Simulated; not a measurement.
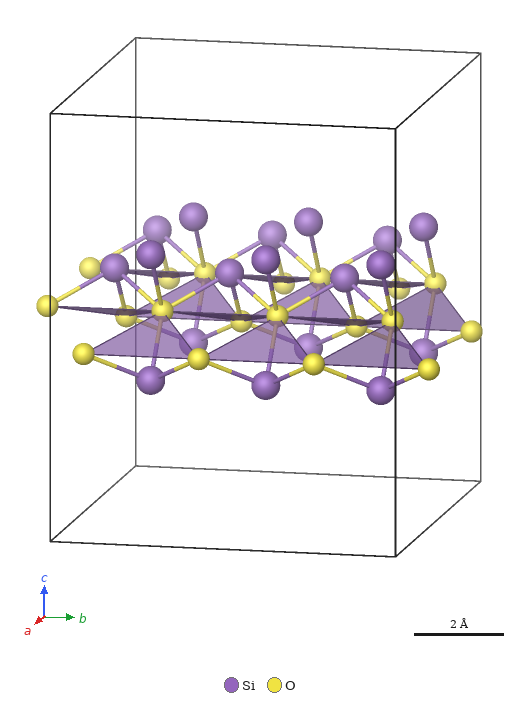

Figure 1. The starting structure (polyhedral view of the 2 × 3 repeat of the cell, with the vacuum cut short, seen slightly off an axis; polyhedra are completed across the faces of the cell). An atom can appear more than once, as a periodic image.

Run report: Si$_{3}$O$_{2}$, geometry relaxation (part 1 of 3)

The run: geometry relaxation of Si$_{3}$O$_{2}$ (slab, 5 atoms in the cell). Method and program: DFT PBE+D3(BJ), scalar-relativistic, plane waves, PAW, PAW set soft_1, spin-polarised.

The input holds or restrains some coordinates. Forces given for the steps count only the free coordinates.

## The input
```yaml
crystal:
  lattice:
    - [4.4348229161, 0.0, 0.0]
    - [0.0, 2.6747401885, 0.0]
    - [0.0, 0.0, 17.607190851]
  atoms:
    - { symbol: Si, position: [0.1679831744, 0.25, 0.3468577641] }
    - { symbol: Si, position: [0.6679831744, 0.75, 0.2271799081] }
    - { symbol: O, position: [0.3920168256, 0.75, 0.3044830632] }
    - { symbol: O, position: [0.8920168256, 0.25, 0.269554609] }
    - { symbol: Si, position: [0.6679831744, 0.75, 0.3923065524], spin: 2.0 }
basis:
  ecutwfc: 420
kpoints:
  mp_grid: { grid: [6, 10, 1] }
hamiltonian:
  xc: pbe
  pseudopotentials: { kind: paw, paw: { folder: soft_1 } }
  dispersion: d3bj
scf:
  occupations: { method: gaussian, width: 0.05 }
output:
  forces: true
  eigenvalues: true
  populations: true
magnetization:
  spin_polarized: true
relax:
  adjacent_minimum: "off"
  f_tol: 0.025
  max_steps: 16
  constraints: [{ sites: [0, 1, 2, 3] }, { sites: [4], fix: xy }]
efield:
  axis: 3
  dipole_correction: true
  ramp_width: 0.04
```

Machine: 1 thread of AMD EPYC 7571, 32 GiB of memory available, shared host.

Launched with:
```bash
dft run input.yaml --threads 1 --pin off --max-ram 3072MiB --backend cpu --events-out ev --progress --plain --runs-dir out
```

## What the program printed
```
Engine: dft, x86_64-unknown-linux-gnu
Pseudopotentials: kind: paw
Pseudopotential: Si, paw, valence charge 4, recommended cutoff 420 eV (normal), [file]
Pseudopotential: O, paw, valence charge 6, recommended cutoff 420 eV (normal), [file]
Functional definition: PBE
  parameter kappa = 0.804
  parameter beta = 0.06672455060314922
  exchange = pbe_x(kappa = kappa, mu = beta*pi^2/3)
  correlation = pbe_c(beta = beta)
Crystal: 5 atoms, lattice volume = 208.856 Å³
Basis set: ecut = 420 eV, 4149 PW (Γ), exchange–correlation on 60×36×240 points (8 copies of the dense FFT grid, shifted against one another)
Bands: 18, of which v1, the nominal top of the filled ones, is band 12 counted from 1 (11 counted from 0)
Symmetry: 2 space group operations
k-points: 24 of 60 (time reversal used)
Non-local potential: Si, projectors of the file, l = 0: 2, l = 1: 2, l = 2: 1
Non-local potential: O, projectors of the file, l = 0: 2, l = 1: 2, l = 2: 1
PAW form: soft (Blöchl's): semilocal exchange-correlation on the pseudo side does not see the compensation charge
PAW one-centre angular grid: Si, 110 points (default); XC on 64 Gauss nodes
PAW one-centre angular grid: O, 110 points (default); XC on 64 Gauss nodes
Initial density: superposition of atomic densities (neutral atoms: chi_scale 0, normalization atom)
Starting moments: Σ|m| = 2 μB on 1 of 5 sites
Initial wavefunctions: pseudopotential atomic-orbital guess
Functional: x = pbe(κ = 0.804, μ = 0.2195149727645171), c = pbe(β = 0.06672455060314922)
SCF iter   1: F=—  HF=-3042.293878 eV  |F-HF|=—  |Δ(HF+E_count)|=         —  Δρ=3.43e-2 (↑3.43e-2 ↓3.36e-2)  dr2=7.90e0  dr2_m=2.11e-1  M=0.693 μB ∫|m|=0.711 μB  β_m=0.30  ethr=3.10e-3  p=-0.000 e·Å  D=-6.28e-9 V/Å  ΔV_dip=0.00 eV  dr2_dipole=1.71e-2  V_vac-E_F(+/−)=5.41/5.41 eV  ⟨swp⟩=10.1  Hψ=7100  notcnv=0
efield: sawtooth ramp at fractional position 0.7897 (placed from the atoms, in the widest stretch of the axis that holds none; the zero of the levels goes with the place), width 0.0400; the density the first Hamiltonian is built on has a dipole p = -0.000 e·Å; the dipole correction subtracts the counter field D = -6.28e-9 V/Å, which shifts the + side's vacuum level by +0.00 eV against the − side's; the planar-averaged density in the ramp window peaks in size at 7.2e-7 e/Å³
preconditioner: auto → LDOS  [metal: Δε(μ)=0.038 eV  Ē_g=11.105 eV  σ=0.050 eV  W_gap=0.41  n_scr=24 (ndim 8)  ℏωp=11.5 eV  f_vac=0.597  D(μ)=1.49/eV (n_scr^D=6)]
spin=Collinear: LDOS preconditioning applied to the charge; magnetization (m = ρ↑ − ρ↓) channel mixes plain (no charge-response kernel on spin).
SCF iter   2: F=—  HF=-3040.958343 eV  |F-HF|=—  |Δ(HF+E_count)|=    1.34e0  Δρ=1.91e-2 (↑1.91e-2 ↓1.87e-2)  dr2=2.48e0  dr2_m=1.36e-1  M=0.528 μB ∫|m|=0.550 μB  β_m=0.30  ethr=3.10e-3  p=-0.025 e·Å  D=-2.18e-2 V/Å  ΔV_dip=0.38 eV  dr2_dipole=1.61e-3  V_vac-E_F(+/−)=5.21/4.82 eV  ⟨swp⟩=2.1  Hψ=2036  notcnv=0  defer=65  κ⁻¹=1.0e0(r=1)
preconditioner: auto → Resta (q_TF=auto, 1.902 Å⁻¹)  ε∞=2.1  [insulator: Δε(μ)=0.062 eV  Ē_g=10.763 eV  σ=0.050 eV  W_gap=0.50  n_scr=24 (ndim 8)  ℏωp=11.5 eV  f_vac=0.601  D(μ)=1.72/eV (n_scr^D=6)  ε∞_Penn≈2.1  vacuum switching on, ρ_ref=8.4e-3 e/Å³]
spin=Collinear: Resta preconditioning applied to the charge; magnetization (m = ρ↑ − ρ↓) channel mixes plain (no charge-response kernel on spin).
SCF iter   3: F=—  HF=-3040.490042 eV  |F-HF|=—  |Δ(HF+E_count)|=   4.68e-1  Δρ=8.51e-3 (↑8.02e-3 ↓8.51e-3)  dr2=1.23e-1  dr2_m=7.89e-2  M=0.467 μB ∫|m|=0.486 μB  β_m=0.30  ethr=3.10e-3  p=-0.002 e·Å  D=-1.31e-3 V/Å  ΔV_dip=0.02 eV  dr2_dipole=1.79e-3  V_vac-E_F(+/−)=4.38/4.36 eV  ⟨swp⟩=3.1  Hψ=1754  notcnv=0  defer=65  κ⁻¹=5.2e-2(r=2)
SCF iter   4: F=—  HF=-3040.553961 eV  |F-HF|=—  |Δ(HF+E_count)|=   6.39e-2  Δρ=5.96e-3 (↑5.81e-3 ↓5.96e-3)  dr2=5.09e-2  dr2_m=4.40e-2  M=0.456 μB ∫|m|=0.465 μB  β_m=0.30  ethr=5.12e-4  p=-0.010 e·Å  D=-8.97e-3 V/Å  ΔV_dip=0.16 eV  dr2_dipole=1.44e-3  V_vac-E_F(+/−)=4.22/4.06 eV  ⟨swp⟩=2.4  Hψ=1862  notcnv=0  defer=64  κ⁻¹=9.5e-3(r=3)
SCF iter   5: F=—  HF=-3040.599644 eV  |F-HF|=—  |Δ(HF+E_count)|=   4.57e-2  Δρ=4.26e-3 (↑3.91e-3 ↓4.26e-3)  dr2=1.15e-2  dr2_m=2.86e-2  M=0.387 μB ∫|m|=0.395 μB  β_m=0.30  ethr=2.12e-4  p=0.002 e·Å  D=1.57e-3 V/Å  ΔV_dip=-0.03 eV  dr2_dipole=2.91e-4  V_vac-E_F(+/−)=3.98/4.00 eV  ⟨swp⟩=3.6  Hψ=1604  notcnv=0  defer=64  κ⁻¹=2.2e-3(r=4)
SCF iter   6: F=—  HF=-3040.630523 eV  |F-HF|=—  |Δ(HF+E_count)|=   3.09e-2  Δρ=3.26e-3 (↑3.23e-3 ↓3.26e-3)  dr2=1.49e-3  dr2_m=2.00e-2  M=0.309 μB ∫|m|=0.317 μB  β_m=0.30  ethr=4.79e-5  p=0.002 e·Å  D=1.55e-3 V/Å  ΔV_dip=-0.03 eV  dr2_dipole=4.09e-4  V_vac-E_F(+/−)=3.88/3.90 eV  ⟨swp⟩=3.1  Hψ=1514  notcnv=0  defer=64  κ⁻¹=1.2e-4(r=5)
SCF iter   7: F=—  HF=-3040.650663 eV  |F-HF|=—  |Δ(HF+E_count)|=   2.01e-2  Δρ=2.69e-3 (↑2.56e-3 ↓2.69e-3)  dr2=1.10e-3  dr2_m=1.32e-2  M=0.252 μB ∫|m|=0.260 μB  β_m=0.52  ethr=6.23e-6  p=0.010 e·Å  D=8.55e-3 V/Å  ΔV_dip=-0.15 eV  dr2_dipole=2.70e-4  V_vac-E_F(+/−)=3.81/3.96 eV  ⟨swp⟩=2.9  Hψ=1843  notcnv=0  defer=64
Mixer restart at iter 7: flushing history
spin-set hold released at iteration 7 (site moments contracting): the magnetisation degrees of freedom join the quasi-Newton model from the next iteration; the mixer history was flushed
SCF iter   8: F=—  HF=-3040.672031 eV  |F-HF|=—  |Δ(HF+E_count)|=   2.14e-2  Δρ=1.69e-3 (↑1.69e-3 ↓1.64e-3)  dr2=6.46e-4  dr2_m=5.29e-3  M=0.197 μB ∫|m|=0.203 μB  β_m=0.59  ethr=4.58e-6  p=0.006 e·Å  D=5.43e-3 V/Å  ΔV_dip=-0.10 eV  dr2_dipole=2.22e-4  V_vac-E_F(+/−)=3.81/3.91 eV  ⟨swp⟩=3.1  Hψ=1918  notcnv=0  defer=64  κ⁻¹=1.0e0(r=1)
density mixer auto → broyden: no gap read (density of states about μ 0.79 of a free-electron gas's, 24 screened modes)
SCF iter   9: F=—  HF=-3040.682662 eV  |F-HF|=—  |Δ(HF+E_count)|=   1.06e-2  Δρ=9.49e-4 (↑8.39e-4 ↓9.49e-4)  dr2=5.46e-4  dr2_m=1.50e-3  M=0.151 μB ∫|m|=0.156 μB  β_m=1.20  ethr=2.69e-6  p=0.010 e·Å  D=8.91e-3 V/Å  ΔV_dip=-0.16 eV  dr2_dipole=1.21e-4  V_vac-E_F(+/−)=3.77/3.93 eV  ⟨swp⟩=3.1  Hψ=1793  notcnv=0  defer=64  κ⁻¹=4.3e-1(r=2)
SCF iter  10: F=—  HF=-3040.688607 eV  |F-HF|=—  |Δ(HF+E_count)|=   5.95e-3  Δρ=4.29e-4 (↑3.54e-4 ↓4.29e-4)  dr2=1.66e-4  dr2_m=2.72e-4  M=0.053 μB ∫|m|=0.060 μB  β_m=0.95  ethr=2.27e-6  p=0.009 e·Å  D=8.07e-3 V/Å  ΔV_dip=-0.14 eV  dr2_dipole=2.37e-8  V_vac-E_F(+/−)=3.77/3.91 eV  ⟨swp⟩=3.7  Hψ=2062  notcnv=0  defer=59  κ⁻¹=2.7e-2(r=3)
SCF iter  11: F=—  HF=-3040.689294 eV  |F-HF|=—  |Δ(HF+E_count)|=   6.88e-4  Δρ=2.83e-4 (↑2.06e-4 ↓2.83e-4)  dr2=1.26e-4  dr2_m=9.88e-5  M=0.031 μB ∫|m|=0.038 μB  β_m=1.20  ethr=6.91e-7  p=0.009 e·Å  D=8.03e-3 V/Å  ΔV_dip=-0.14 eV  dr2_dipole=7.28e-6  V_vac-E_F(+/−)=3.78/3.92 eV  ⟨swp⟩=2.8  Hψ=1702  notcnv=0  defer=58  κ⁻¹=5.5e-3(r=4)
SCF iter  12: F=—  HF=-3040.689573 eV  |F-HF|=—  |Δ(HF+E_count)|=   2.78e-4  Δρ=1.29e-4 (↑1.19e-4 ↓1.29e-4)  dr2=4.54e-5  dr2_m=2.48e-5  M=0.015 μB ∫|m|=0.018 μB  β_m=0.83  ethr=5.25e-7  p=0.008 e·Å  D=7.08e-3 V/Å  ΔV_dip=-0.12 eV  dr2_dipole=4.64e-6  V_vac-E_F(+/−)=3.79/3.91 eV  ⟨swp⟩=3.4  Hψ=1689  notcnv=0  defer=58  κ⁻¹=2.6e-3(r=5)
SCF iter  13: F=—  HF=-3040.689628 eV  |F-HF|=—  |Δ(HF+E_count)|=   5.56e-5  Δρ=2.57e-5 (↑2.42e-5 ↓2.57e-5)  dr2=5.54e-6  dr2_m=5.14e-7  M=-0.002 μB ∫|m|=0.003 μB  β_m=0.84  ethr=6.51e-8  p=0.008 e·Å  D=7.01e-3 V/Å  ΔV_dip=-0.12 eV  dr2_dipole=3.39e-7  V_vac-E_F(+/−)=3.79/3.92 eV  ⟨swp⟩=13.7  Hψ=6596  notcnv=0  κ⁻¹=5.3e-4(r=6)
SCF iter  14: F=—  HF=-3040.689632 eV  |F-HF|=—  |Δ(HF+E_count)|=   3.66e-6  Δρ=1.82e-5 (↑1.31e-5 ↓1.82e-5)  dr2=2.30e-6  dr2_m=1.47e-7  M=0.001 μB ∫|m|=0.002 μB  β_m=1.00  ethr=2.31e-8  p=0.008 e·Å  D=7.17e-3 V/Å  ΔV_dip=-0.13 eV  dr2_dipole=2.95e-7  V_vac-E_F(+/−)=3.79/3.92 eV  ⟨swp⟩=8.0  Hψ=4280  notcnv=0  κ⁻¹=2.1e-4(r=7)
SCF iter  15: F=—  HF=-3040.689631 eV  |F-HF|=—  |Δ(HF+E_count)|=   8.91e-7  Δρ=9.75e-6 (↑9.75e-6 ↓9.39e-6)  dr2=4.07e-7  dr2_m=1.04e-7  M=0.001 μB ∫|m|=0.001 μB  β_m=1.20  ethr=9.60e-9  p=0.008 e·Å  D=7.08e-3 V/Å  ΔV_dip=-0.12 eV  dr2_dipole=2.21e-9  V_vac-E_F(+/−)=3.79/3.92 eV  ⟨swp⟩=5.5  Hψ=3540  notcnv=0  κ⁻¹=1.5e-5(r=8)
SCF iter  16: F=—  HF=-3040.689631 eV  |F-HF|=—  |Δ(HF+E_count)|=   3.05e-7  Δρ=3.21e-6 (↑2.67e-6 ↓3.21e-6)  dr2=3.97e-8  dr2_m=8.38e-9  M=-0.000 μB ∫|m|=0.000 μB  β_m=0.35  ethr=1.70e-9  p=0.008 e·Å  D=7.07e-3 V/Å  ΔV_dip=-0.12 eV  dr2_dipole=2.50e-10  V_vac-E_F(+/−)=3.79/3.92 eV  ⟨swp⟩=4.6  Hψ=3146  notcnv=0  κ⁻¹=5.3e-6(r=8)
SCF iter  17: F=-3040.689632 eV  HF=-3040.689631 eV  |F-HF|=1.82e-8  |Δ(HF+E_count)|=   1.56e-7  Δρ=1.52e-6 (↑1.46e-6 ↓1.52e-6)  dr2=8.62e-9  dr2_m=2.61e-9  M=-0.000 μB ∫|m|=0.000 μB  ethr=1.66e-10  p=0.008 e·Å  D=7.07e-3 V/Å  ΔV_dip=-0.12 eV  dr2_dipole=2.13e-11  V_vac-E_F(+/−)=3.79/3.92 eV  ⟨swp⟩=3.5  Hψ=2220  notcnv=0
WARN: the starting moments were not kept: the SCF closed with an absolute magnetisation of 1.2e-4 μB, where they sum to 2 μB in size (1 site). That is at most 0.1 of that sum. Measured as dr2_m measures the in/out step, that magnetisation stands 1.5e-9 eV from none, at or under the dr2_threshold of 1.6e-5 eV: it is no larger than a step whose dr2_m would equal this threshold. The system may hold no moment; this SCF shows only that its start led to no more than that. To try another start: raise the starting moments (crystal.atoms[].spin, magnetization.per_species, magnetization.initial_magnetization, or on a non-collinear deck that types none of these the spinor_matrix: blocks that start its atoms; where the total moment is fixed, keep their sum and leave initial_magnetization as it is; typed ones take the place of any that the run laid by itself, positive ones on a crystal's lanthanoids without a Hubbard term where scf.initial_density.shell_occupations: [] is typed) or, if the notice of its spin-set hold's release reads "site moments contracting" or "site moments show no strong build", lengthen the hold (scf.mixing.spin_hold: { on: { confirm: 4 } }). Each may lead to a state that holds a moment. A second SCF, from the converged charge density, with the starting moments and any scf.initial_density.shell_occupations laid on it anew, would have followed, and was not run: the deck does not ask for one (magnetization.retry_lost_moments is false, the default). To let it run, set magnetization.retry_lost_moments: true and run the deck again, where that key's refused combinations let it; where memory then withholds it, that run's warning says so.
SCF 1 converged in 17 iterations: F = -3040.689632 eV  dr2 = 8.62e-9
  greatest PAW one-centre occupation: 0.871 electrons in one spin orbital (limit 2), on the O atom at site 2 (counted from 0), in its partial waves of l = 0
relax step   1: F+E_penalty+E_count = -3040.68963151 eV  Δ(F+E_penalty+E_count) = +0.000e0 eV  max|allowed force component| = 2.458e0 eV/Å  Δτ_max = 0.0000 Å  (17 SCF iters, dr2 threshold 1.56e-5 eV, accepted)
Initial density: handed on by an earlier stage of this run
Starting moments: Σ|m| = 2 μB on 1 of 5 sites; this step starts from the density that it was given
Initial wavefunctions: those handed on with the density
iter 1 solved again at ethr=1.23e-4 eV; its pass at ethr=3.10e-3 eV (dr2=2.95e-2 eV) is discarded
```

Run time: the PBE+D3(BJ) relaxation behind this (5 atoms in its input) took 7.8 min of wall time on one thread of AMD EPYC 7571. The machine was shared, and the program was a development build.
